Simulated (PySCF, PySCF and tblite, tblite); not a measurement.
# C5H12: conformers and averaged spectra

Which conformers does C5H12 (`CCCCC`) populate, and what do their averaged NMR parameters look like?

Programs: PySCF 2.14.0 with density-fitted response routines of our own, and tblite 0.8.0. All values are computed, except where a source is named. Atoms count from 0 throughout.

## 1. The starting structure

17 atoms, charge 0, multiplicity 1; geometry from: MMFF94s geometry.

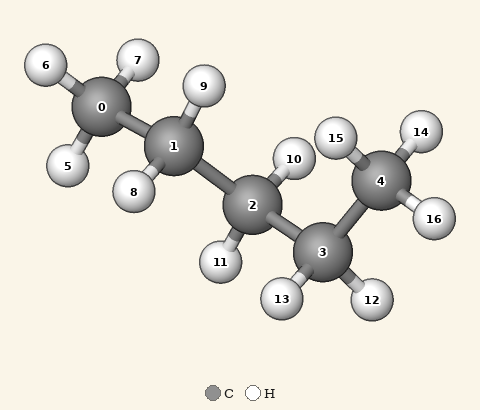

The starting geometry (carbon grey, hydrogen white), atoms numbered.

## 2. GFN2-xTB relaxation, conformer 1

Job settings and geometry (Å):

```
{"job": {"xc": "GFN2-xTB", "basis": "xTB", "kind": "relax"}, "charge": 0, "multiplicity": 1}
C      2.404700    -0.161300    -0.217600
C      0.955400    -0.456100     0.174700
C      0.071700     0.761000     0.011000
C     -1.370900     0.549500     0.488200
C     -2.135600    -0.495300    -0.306000
H      2.810100     0.643600     0.395900
H      3.021800    -1.044300    -0.089900
H      2.460100     0.151300    -1.262200
H      0.946100    -0.792400     1.231100
H      0.589600    -1.293800    -0.421900
H      0.045500     1.062600    -1.049100
H      0.485300     1.602300     0.570400
H     -1.913700     1.496900     0.448900
H     -1.358400     0.245700     1.549700
H     -2.134800    -0.231500    -1.376200
H     -1.709000    -1.491800    -0.181300
H     -3.174900    -0.534400     0.024500
```

Launch:

```sh
> OMP_NUM_THREADS=1 python ens_run.py task.json out
```

One launch serves the whole session.

The program printed:

```text
step      E/eV     max force
  0    -457.90552    0.790
  1    -457.92290    0.152
  2    -457.92449    0.095
  3    -457.92630    0.064
  4    -457.92677    0.055
  5    -457.92727    0.033
  6    -457.92727    0.033
  7    -457.92736    0.028
  8    -457.92751    0.018
  9    -457.92754    0.016
 10    -457.92764    0.019
 11    -457.92769    0.018
 12    -457.92772    0.014
 13    -457.92775    0.013
 14    -457.92779    0.015
 15    -457.92782    0.015
 16    -457.92785    0.014
 17    -457.92788    0.015
 18    -457.92790    0.011
 19    -457.92792    0.012
 20    -457.92794    0.011
 21    -457.92795    0.008
 22    -457.92795    0.008
 23    -457.92796    0.006
 24    -457.92797    0.007
 25    -457.92797    0.007
 26    -457.92798    0.006
 27    -457.92798    0.005
 28    -457.92799    0.006
 29    -457.92799    0.006
 30    -457.92800    0.008
 31    -457.92801    0.008
 32    -457.92802    0.008
 33    -457.92803    0.008
 34    -457.92804    0.008
 35    -457.92806    0.009
 36    -457.92806    0.007
 37    -457.92807    0.009
 38    -457.92809    0.009
 39    -457.92810    0.006
 40    -457.92810    0.005
 41    -457.92811    0.005
 42    -457.92811    0.005
 43    -457.92812    0.005
 44    -457.92812    0.006
 45    -457.92813    0.006
 46    -457.92813    0.007
 47    -457.92814    0.007
 48    -457.92814    0.005
 49    -457.92815    0.005
 50    -457.92815    0.005
 51    -457.92816    0.008
 52    -457.92817    0.008
 53    -457.92817    0.006
 54    -457.92818    0.004
 55    -457.92818    0.004
 56    -457.92819    0.005
 57    -457.92819    0.004
 58    -457.92819    0.004
```

Relaxing gained 0.023 eV and moved the atoms by 0.02 Å on average (rms).

**GFN2-xTB relaxation, conformer 2**

Job settings and geometry (Å):

```
{"job": {"xc": "GFN2-xTB", "basis": "xTB", "kind": "relax"}, "charge": 0, "multiplicity": 1}
C      2.429700     0.715200    -0.250000
C      1.326800    -0.188700     0.283600
C     -0.043700     0.238800    -0.182300
C     -1.145700    -0.668600     0.353300
C     -2.525200    -0.247900    -0.105000
H      2.264600     1.749900     0.078900
H      3.403300     0.391400     0.102100
H      2.440200     0.710400    -1.339300
H      1.372000    -0.186300     1.390100
H      1.526200    -1.223300    -0.023900
H     -0.084700     0.232900    -1.283800
H     -0.248800     1.270500     0.136600
H     -1.128300    -0.667300     1.467900
H     -0.955600    -1.708500     0.037900
H     -2.592800    -0.265100    -1.202700
H     -3.292200    -0.915400     0.303100
H     -2.752800     0.774300     0.223600
```

The program printed:

```text
step      E/eV     max force
  0    -457.92330    0.813
  1    -457.94802    0.201
  2    -457.95014    0.105
  3    -457.95161    0.066
  4    -457.95198    0.058
  5    -457.95244    0.036
  6    -457.95244    0.036
  7    -457.95254    0.026
  8    -457.95266    0.017
  9    -457.95269    0.016
 10    -457.95274    0.012
 11    -457.95276    0.007
 12    -457.95277    0.005
 13    -457.95277    0.005
 14    -457.95277    0.006
 15    -457.95278    0.006
 16    -457.95278    0.005
 17    -457.95279    0.005
 18    -457.95279    0.004
 19    -457.95280    0.005
 20    -457.95280    0.006
 21    -457.95281    0.006
 22    -457.95281    0.007
 23    -457.95282    0.008
 24    -457.95283    0.006
 25    -457.95283    0.005
 26    -457.95284    0.004
 27    -457.95284    0.003
```

Relaxing gained 0.030 eV and moved the atoms by 0.01 Å on average (rms).

## 3. GFN2-xTB relaxation, conformer 3

Job settings and geometry (Å):

```
{"job": {"xc": "GFN2-xTB", "basis": "xTB", "kind": "relax"}, "charge": 0, "multiplicity": 1}
C      1.850400     0.733100    -0.238900
C      1.104400    -0.526000    -0.662300
C      0.042300    -0.972100     0.347200
C     -1.094000     0.046500     0.578500
C     -1.882700     0.381800    -0.659400
H      1.171900     1.603900    -0.248900
H      2.267700     0.636700     0.761600
H      2.667900     0.945000    -0.929700
H      1.847000    -1.344700    -0.744200
H      0.670200    -0.394000    -1.644100
H      0.507400    -1.195100     1.304200
H     -0.407500    -1.913800    -0.008500
H     -0.700100     0.958200     1.043100
H     -1.778800    -0.389100     1.322400
H     -2.734100     1.034200    -0.409800
H     -1.268100     0.924000    -1.379900
H     -2.270800    -0.516400    -1.143100
```

The program printed:

```text
step      E/eV     max force
  0    -457.86891    0.883
  1    -457.89434    0.158
  2    -457.89606    0.138
  3    -457.89869    0.074
  4    -457.89922    0.066
  5    -457.89972    0.045
  6    -457.89995    0.035
  7    -457.89995    0.035
  8    -457.90005    0.031
  9    -457.90023    0.029
 10    -457.90031    0.030
 11    -457.90041    0.026
 12    -457.90050    0.027
 13    -457.90065    0.033
 14    -457.90082    0.039
 15    -457.90098    0.033
 16    -457.90110    0.024
 17    -457.90118    0.020
 18    -457.90126    0.021
 19    -457.90134    0.024
 20    -457.90140    0.017
 21    -457.90144    0.016
 22    -457.90146    0.009
 23    -457.90148    0.008
 24    -457.90149    0.006
 25    -457.90150    0.010
 26    -457.90151    0.011
 27    -457.90152    0.009
 28    -457.90154    0.009
 29    -457.90155    0.009
 30    -457.90156    0.009
 31    -457.90157    0.007
 32    -457.90157    0.007
 33    -457.90158    0.008
 34    -457.90159    0.011
 35    -457.90161    0.012
 36    -457.90163    0.011
 37    -457.90165    0.013
 38    -457.90168    0.014
 39    -457.90172    0.018
 40    -457.90177    0.018
 41    -457.90181    0.015
 42    -457.90185    0.017
 43    -457.90190    0.018
 44    -457.90199    0.030
 45    -457.90210    0.033
 46    -457.90220    0.022
 47    -457.90226    0.014
 48    -457.90229    0.014
 49    -457.90231    0.011
 50    -457.90233    0.010
 51    -457.90234    0.006
 52    -457.90235    0.006
 53    -457.90236    0.006
 54    -457.90236    0.005
 55    -457.90237    0.003
```

Relaxing gained 0.033 eV and moved the atoms by 0.07 Å on average (rms).

GFN2-xTB relaxation, conformer 4:

Job settings and geometry (Å):

```
{"job": {"xc": "GFN2-xTB", "basis": "xTB", "kind": "relax"}, "charge": 0, "multiplicity": 1}
C      1.805900    -0.399700     0.285400
C      1.183100     0.457000    -0.825100
C     -0.219100     0.951100    -0.517100
C     -1.287700    -0.137500    -0.406900
C     -1.543600    -0.580300     1.045300
H      1.734100     0.108600     1.252100
H      1.297400    -1.362900     0.359600
H      2.858900    -0.586700     0.073300
H      1.196600    -0.118500    -1.752200
H      1.828700     1.323800    -0.972100
H     -0.518900     1.602700    -1.359000
H     -0.227900     1.587200     0.374700
H     -1.025600    -1.011400    -1.002000
H     -2.229000     0.241100    -0.799600
H     -1.870900     0.278200     1.651200
H     -2.336900    -1.333100     1.077900
H     -0.651900    -1.007500     1.504600
```

The program printed:

```text
step      E/eV     max force
  0    -457.81726    0.850
  1    -457.83733    0.212
  2    -457.84066    0.150
  3    -457.84226    0.097
  4    -457.84313    0.073
  5    -457.84375    0.044
  6    -457.84401    0.042
  7    -457.84419    0.033
  8    -457.84419    0.033
  9    -457.84427    0.027
 10    -457.84445    0.026
 11    -457.84453    0.027
 12    -457.84472    0.037
 13    -457.84487    0.039
 14    -457.84508    0.032
 15    -457.84530    0.039
 16    -457.84550    0.035
 17    -457.84563    0.025
 18    -457.84572    0.019
 19    -457.84580    0.023
 20    -457.84586    0.022
 21    -457.84591    0.019
 22    -457.84595    0.014
 23    -457.84598    0.018
 24    -457.84602    0.017
 25    -457.84605    0.012
 26    -457.84607    0.011
 27    -457.84609    0.013
 28    -457.84613    0.021
 29    -457.84619    0.023
 30    -457.84625    0.021
 31    -457.84632    0.020
 32    -457.84639    0.016
 33    -457.84645    0.021
 34    -457.84651    0.019
 35    -457.84658    0.023
 36    -457.84666    0.025
 37    -457.84674    0.021
 38    -457.84681    0.020
 39    -457.84688    0.022
 40    -457.84693    0.021
 41    -457.84698    0.016
 42    -457.84702    0.013
 43    -457.84705    0.015
 44    -457.84708    0.018
 45    -457.84713    0.020
 46    -457.84719    0.022
 47    -457.84725    0.021
 48    -457.84730    0.013
 49    -457.84732    0.012
 50    -457.84734    0.010
 51    -457.84736    0.010
 52    -457.84737    0.007
 53    -457.84737    0.006
 54    -457.84738    0.006
 55    -457.84738    0.005
 56    -457.84739    0.005
 57    -457.84739    0.004
 58    -457.84740    0.004
 59    -457.84740    0.005
 60    -457.84741    0.006
 61    -457.84741    0.008
 62    -457.84742    0.008
 63    -457.84743    0.008
 64    -457.84745    0.009
 65    -457.84746    0.009
 66    -457.84747    0.009
 67    -457.84749    0.008
 68    -457.84750    0.007
 69    -457.84750    0.006
 70    -457.84751    0.006
 71    -457.84752    0.006
 72    -457.84752    0.005
 73    -457.84753    0.006
 74    -457.84754    0.006
 75    -457.84754    0.008
 76    -457.84755    0.006
 77    -457.84756    0.008
 78    -457.84756    0.006
 79    -457.84756    0.004
 80    -457.84757    0.004
 81    -457.84757    0.002
```

Gain 0.030 eV; displacement 0.07 Å root mean square.

## 4. DFT optimisation, start 1: PBE0-D3(BJ)/def2-SVP

Job settings and geometry (Å):

```
{"job": {"kind": "geom", "xc": "PBE0", "basis": "def2-SVP", "d3": "d3bj", "grid": 1, "maxiter": 40}, "charge": 0, "multiplicity": 1}
C      2.401892    -0.157549    -0.211789
C      0.963712    -0.460288     0.191394
C      0.060050     0.756026     0.000552
C     -1.367609     0.539510     0.502863
C     -2.145266    -0.484318    -0.315999
H      2.807401     0.648609     0.396226
H      3.030846    -1.035314    -0.081006
H      2.448961     0.145712    -1.255697
H      0.938025    -0.766239     1.240084
H      0.593677    -1.293163    -0.408470
H      0.032423     1.022305    -1.058913
H      0.495237     1.600795     0.540802
H     -1.897491     1.494628     0.466089
H     -1.336883     0.219616     1.547093
H     -2.150692    -0.205635    -1.367652
H     -1.705698    -1.474012    -0.224211
H     -3.175583    -0.538654     0.028723
```

The program printed:

```text
step      E/eV     max force
  0     -5371.09272   0.8826
  1     -5371.14123   0.1945
  2     -5371.14266   0.0168
```

It took 12 s on 1 thread of AMD EPYC 9R45, shared host; peak memory 0.5 GiB.

The energy fell by 0.050 eV, and the atoms moved 0.03 Å (root mean square).

## 5. DFT optimisation, start 2: PBE0-D3(BJ)/def2-SVP

Job settings and geometry (Å):

```
{"job": {"kind": "geom", "xc": "PBE0", "basis": "def2-SVP", "d3": "d3bj", "grid": 1, "maxiter": 40}, "charge": 0, "multiplicity": 1}
C      2.428259     0.721864    -0.251433
C      1.337337    -0.192321     0.292951
C     -0.050935     0.233910    -0.178227
C     -1.150015    -0.676596     0.363876
C     -2.532136    -0.243125    -0.109223
H      2.266509     1.746578     0.076583
H      3.407172     0.400452     0.097074
H      2.429579     0.707833    -1.339349
H      1.366168    -0.181052     1.385156
H      1.528821    -1.217886    -0.031746
H     -0.079782     0.221617    -1.270531
H     -0.241736     1.260128     0.145321
H     -1.120692    -0.665757     1.456041
H     -0.960963    -1.702531     0.038967
H     -2.588179    -0.267040    -1.195492
H     -3.298245    -0.904708     0.288679
H     -2.748160     0.770663     0.221443
```

The program printed:

```text
step      E/eV     max force
  0     -5371.11720   1.0598
  1     -5371.16692   0.1997
  2     -5371.16809   0.0051
```

Run time: 11 s. Hardware: 1 thread of AMD EPYC 9R45, shared host; peak memory 0.5 GiB.

The energy fell by 0.051 eV, and the atoms moved 0.02 Å (root mean square).

## 6. DFT optimisation, start 3: PBE0-D3(BJ)/def2-SVP

Job settings and geometry (Å):

```
{"job": {"kind": "geom", "xc": "PBE0", "basis": "def2-SVP", "d3": "d3bj", "grid": 1, "maxiter": 40}, "charge": 0, "multiplicity": 1}
C      1.876862     0.725249    -0.204284
C      1.103386    -0.505824    -0.661741
C      0.032655    -0.951432     0.335557
C     -1.088358     0.061564     0.574258
C     -1.915325     0.349881    -0.673265
H      1.233911     1.600677    -0.165760
H      2.297954     0.563439     0.785900
H      2.692052     0.936358    -0.893087
H      1.805514    -1.332656    -0.796193
H      0.645455    -0.308795    -1.632272
H      0.515714    -1.166271     1.292501
H     -0.410925    -1.883249    -0.025180
H     -0.669374     0.993616     0.956674
H     -1.747074    -0.339658     1.348736
H     -2.761454     0.987322    -0.425596
H     -1.320991     0.857593    -1.428502
H     -2.297000    -0.575784    -1.099365
```

The program printed:

```text
step      E/eV     max force
  0     -5371.08624   0.7047
  1     -5371.13130   0.2002
  2     -5371.13300   0.0506
  3     -5371.13358   0.0280
  4     -5371.13359   0.0139
```

Run time: 19 s. Hardware: 1 thread of AMD EPYC 9R45, shared host; peak memory 0.55 GiB.

Relaxing gained 0.047 eV and moved the atoms by 0.07 Å on average (rms).

## 7. DFT optimisation, start 4: PBE0-D3(BJ)/def2-SVP

Job settings and geometry (Å):

```
{"job": {"kind": "geom", "xc": "PBE0", "basis": "def2-SVP", "d3": "d3bj", "grid": 1, "maxiter": 40}, "charge": 0, "multiplicity": 1}
C      1.806270    -0.403814     0.263720
C      1.188633     0.461233    -0.827917
C     -0.221229     0.958039    -0.502036
C     -1.272997    -0.155466    -0.393182
C     -1.574734    -0.561585     1.045597
H      1.795631     0.120194     1.217190
H      1.263594    -1.338905     0.373421
H      2.839002    -0.640739     0.015751
H      1.160902    -0.103671    -1.763023
H      1.829100     1.331997    -0.990854
H     -0.516757     1.651695    -1.292816
H     -0.195167     1.523513     0.431848
H     -0.936632    -1.028591    -0.956042
H     -2.204554     0.184003    -0.851882
H     -1.970471     0.285735     1.602092
H     -2.316606    -1.357617     1.065853
H     -0.680981    -0.913991     1.552372
```

The program printed:

```text
step      E/eV     max force
  0     -5370.99710   0.7454
  1     -5371.04870   0.2045
  2     -5371.04857   0.0908
  3     -5371.05148   0.0302
  4     -5371.05101   0.1254
  5     -5371.05172   0.0357
  6     -5371.05201   0.0326
  7     -5371.05210   0.0260
  8     -5371.05208   0.0303
  9     -5371.05216   0.0093
```

Run time: 37 s. Hardware: 1 thread of AMD EPYC 9R45, shared host; peak memory 0.55 GiB.

Gain 0.055 eV; displacement 0.12 Å root mean square.

(Part 1 of 4 ends here.)
